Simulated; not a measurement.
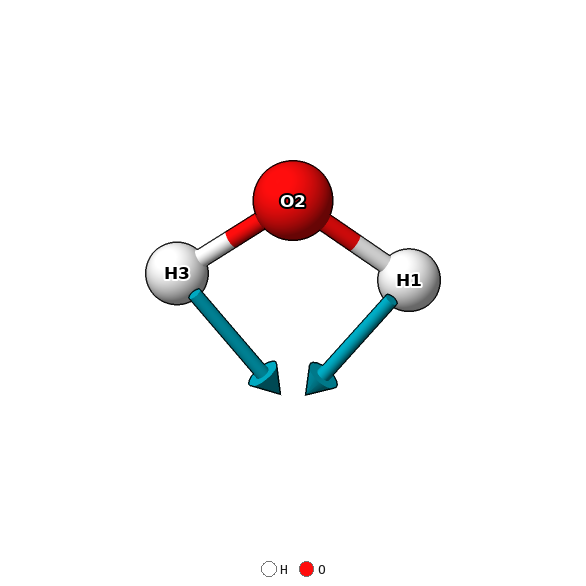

The arrows show one normal mode. Harmonic vibrations computed with RKS PBE0-D4/def2-TZVP at a stationary point of the same level.

### What kind of motion is it?

Mostly H–O–H bending.

### Estimate its harmonic wavenumber.

1623 cm⁻¹; it is mode 1 of 3 counted from the lowest.

Cost: the PBE0-D4/def2-TZVP vibrational analysis behind this (3 atoms in its input) took 1.1 s of wall time on 2 threads (processor not recorded). The program was a development build.
